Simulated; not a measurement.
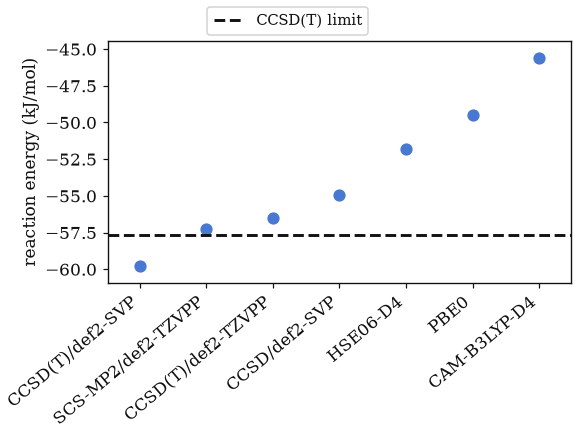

Electronic reaction energy of GaSiNH₆ (N[SiH2][GaH2]) + PH₃S (PS) → GaPH₄S (S[PH][GaH2]) + SiNH₅ (N[SiH3]) (SMILES in brackets) at several levels (functionals in def2-TZVPP unless a basis is named), isolated molecules at PBE0-D4 triple-zeta geometries, minima by their frequencies, no zero-point or thermal terms. The line is frozen-core CCSD(T) at the basis limit (MP2 extrapolated from triple and quadruple zeta, plus CCSD(T) less MP2 in a smaller set). No dispersion term is added to PBE0. The distance of CCSD(T)/def2-SVP, SCS-MP2/def2-TZVPP, CCSD(T)/def2-TZVPP and CCSD/def2-SVP to the limit includes basis error.

> What range do the values span, the line included?

From −59.8 kJ/mol (CCSD(T)/def2-SVP) to −45.6 kJ/mol (CAM-B3LYP-D4).

> Give the values.

| level | kJ/mol | less CCSD(T) limit |
| --- | --- | --- |
| CCSD(T)/def2-SVP | −59.8 | −2.1 |
| SCS-MP2/def2-TZVPP | −57.3 | 0.4 |
| CCSD(T)/def2-TZVPP | −56.5 | 1.2 |
| CCSD/def2-SVP | −54.9 | 2.8 |
| HSE06-D4 | −51.8 | 5.9 |
| PBE0 | −49.5 | 8.2 |
| CAM-B3LYP-D4 | −45.6 | 12.1 |
| CCSD(T) limit | −57.7 | 0.0 |

Note: no scalar relativity up to krypton; outer-core shells are correlated without core-valence functions, which makes the correlated values less sure.
